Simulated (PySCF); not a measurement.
## Run report: C₆H₅O₃, EPR calculation

System: C₆H₅O₃, multiplicity 2, SMILES [O]Cc1cc(=O)cco1.
Method: UKS B3LYP, pcH-1 on C H O, non-relativistic, mean-field spin-orbit, GIAO (PySCF 2.14.0).

It belongs to a series of runs on one base structure; here: H removed from O.

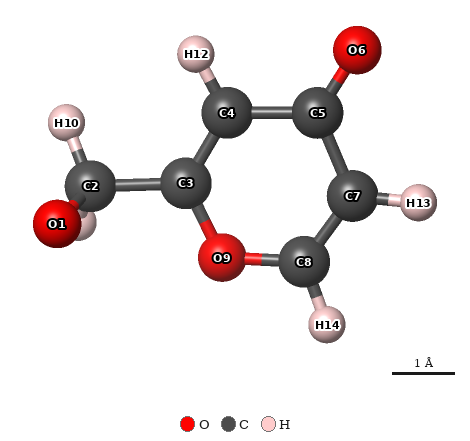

*The input geometry (ball-and-stick view, seen on its broad side; atoms are numbered from 1 in the order of the input).*

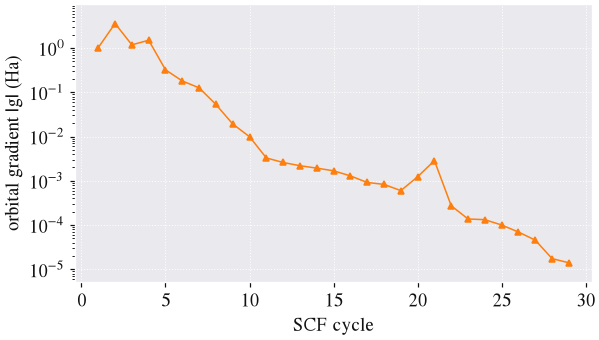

*Convergence of the self-consistent field: orbital gradient |g| against the SCF cycle.*

All cycles printed in the log are drawn one after another.

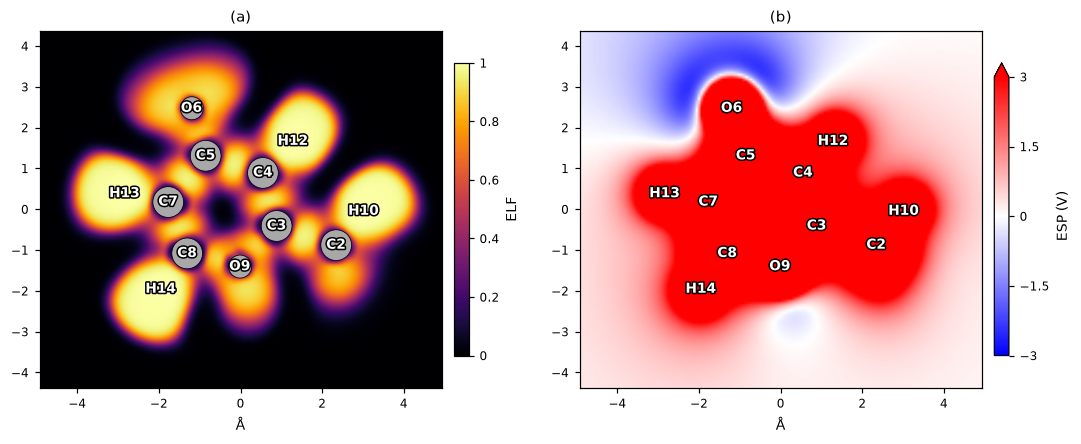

*(a) ELF; (b) molecular electrostatic potential on the plane of atoms C3, O9 and C8. Grey discs, where drawn, cover atomic cores.*

The section cuts through C, O and H sites. C–O (1.21 Å): the ELF peaks at about 0.85 between the atoms; a multiple bond by its length, whose ELF region spreads away from the axis. C–C (1.34 Å): the ELF peaks at about 0.95 between the atoms; a multiple bond by its length, whose ELF region spreads away from the axis. C–O (1.34 Å): the ELF peaks at about 0.90 between the atoms, which marks a shared but strongly polarised pair. C–C (1.46 Å): the ELF peaks at about 0.95 between the atoms (localised, shared-pair bonding).

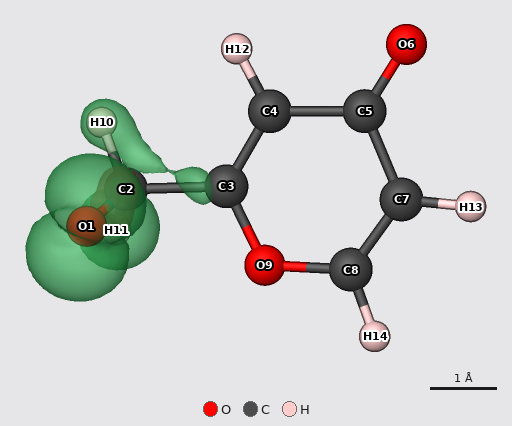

*Isosurfaces of the spin density (α minus β) at +0.03 (green) and −0.03 e/Å³ (red), seen at a tilt.*

The unpaired spin (1 electron) lies mostly on O1 (about 0.8), H11 (about 0.1) and C2 (about 0.1), in electrons by Hirshfeld's partition.

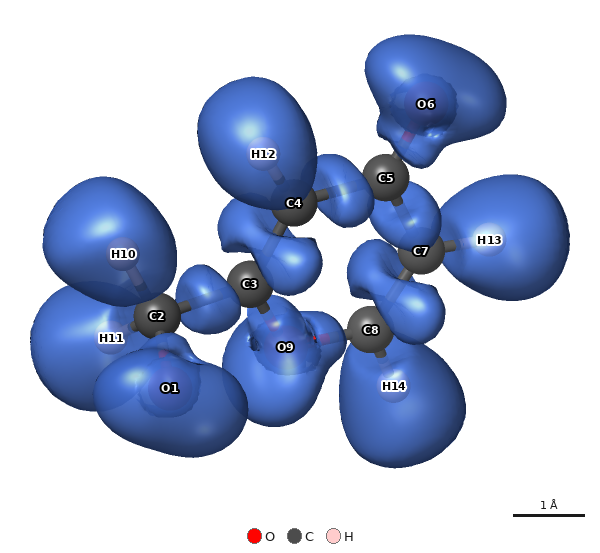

*Isosurface of the ELF at 0.75 (blue), seen at a tilt. Core shells and regions of very low density are left out.*

Values along some short contacts: C–O (1.21 Å): the ELF peaks at about 0.85 between the atoms; a multiple bond by its length, whose ELF region spreads away from the axis. C–C (1.34 Å): the ELF peaks at about 0.95 between the atoms; a multiple bond by its length, whose ELF region spreads away from the axis.

The input and output of the run follow.

**Input file**
```
{"job": {"kind": "epr", "basis": "pcH-1"}, "charge": 0, "multiplicity": 2}
O     -2.625123    -0.331116     1.339669
C     -2.209248    -0.368561     0.096207
C     -0.684657    -0.178203    -0.013824
C     -0.135676     0.943780    -0.506715
C      1.316931     1.138325    -0.510032
O      1.850460     2.125538    -0.975800
C      2.025407     0.020342     0.101449
C      1.356648    -1.047801     0.562418
O      0.028338    -1.185028     0.503131
H     -2.719705     0.352982    -0.576967
H     -2.390641    -1.382675    -0.330559
H     -0.742539     1.737707    -0.909476
H      3.098767     0.078828     0.167529
H      1.830361    -1.904590     1.020847
```

The first line tells a small driver script what to run in PySCF; the rest is the geometry in Å.

Run as:
```bash
OMP_NUM_THREADS=1 python <driver script> task.json out
```

**The program's output**
```
UKS, coarse grid
  cycle   1  E = -456.68357488  |g| = 1.02e+00
  cycle   2  E = -447.16343567  |g| = 3.58e+00
  cycle   3  E = -456.39050535  |g| = 1.18e+00
  cycle   4  E = -455.83792834  |g| = 1.50e+00
  cycle   5  E = -457.17936569  |g| = 3.22e-01
  cycle   6  E = -457.21670140  |g| = 1.80e-01
  cycle   7  E = -457.22497084  |g| = 1.26e-01
  cycle   8  E = -457.23252159  |g| = 5.30e-02
  cycle   9  E = -457.23363835  |g| = 1.92e-02
  cycle  10  E = -457.23386096  |g| = 9.89e-03
  cycle  11  E = -457.23393082  |g| = 3.28e-03
  cycle  12  E = -457.23396432  |g| = 2.59e-03
  cycle  13  E = -457.23400415  |g| = 2.19e-03
  cycle  14  E = -457.23407764  |g| = 1.93e-03
  cycle  15  E = -457.23416894  |g| = 1.68e-03
  cycle  16  E = -457.23422607  |g| = 1.29e-03
  cycle  17  E = -457.23424909  |g| = 9.15e-04
  cycle  18  E = -457.23426523  |g| = 8.28e-04
  cycle  19  E = -457.23427378  |g| = 5.99e-04
UKS, final grid
  cycle   1  E = -457.23424984  |g| = 1.23e-03
  cycle   2  E = -457.23424680  |g| = 2.85e-03
  cycle   3  E = -457.23425075  |g| = 2.72e-04
  cycle   4  E = -457.23425082  |g| = 1.37e-04
  cycle   5  E = -457.23425093  |g| = 1.32e-04
  cycle   6  E = -457.23425138  |g| = 1.00e-04
  cycle   7  E = -457.23425162  |g| = 6.94e-05
  cycle   8  E = -457.23425174  |g| = 4.55e-05
  cycle   9  E = -457.23425179  |g| = 1.74e-05
  cycle  10  E = -457.23425179  |g| = 1.40e-05
E = -457.23425179 Eh   <S^2> = 0.7538 (exact 0.7500)
g shifts (ppm)      1          2          3
  rmc          -281       -281       -281
  gc            -10         32         46
  oz_so           4       5580      44787
  total        -287       5331      44553
hyperfine (MHz)  atom isotope    a_iso     a_fc   dipolar eigenvalues
    0   17O     -49.20     -49.20   -261.00    129.76    131.24
    1   13C     -43.76     -43.76     -7.29      2.07      5.21
    2   13C      11.92      11.92     -4.00     -2.74      6.73
    3   13C      -0.02      -0.02     -1.95     -0.59      2.54
    4   13C       2.12       2.12     -0.73     -0.48      1.21
    5   17O      -0.44      -0.44     -2.99      1.11      1.89
    6   13C       1.14       1.14     -0.35      0.09      0.26
    7   13C       0.21       0.21     -0.48     -0.18      0.65
    8   17O       0.74       0.74     -1.00      0.30      0.70
    9    1H      90.41      90.41     -7.55     -4.47     12.02
   10    1H     309.53     309.53     -8.42     -4.13     12.55
   11    1H       3.43       3.43     -2.01     -1.57      3.58
   12    1H       0.27       0.27     -0.46     -0.38      0.84
   13    1H       0.23       0.23     -0.73     -0.72      1.45
```

**Results in brief**

| quantity | value |
| --- | --- |
| outcome | converged |
| total energy | −457.234252 hartree |
| ⟨S²⟩ | 0.754 |
| isotropic g | 2.0189 |
| hardware | 1 CPU thread, shared host |
| wall time | 95 s |
| peak memory | 1.1 GiB |

**Notes**

Checks after the run noted: orbitally degenerate or nearly so: second-order g, spin-orbit hyperfine and D do not apply.

Hardware: one thread of Arm Neoverse V2. The machine was shared with other jobs.
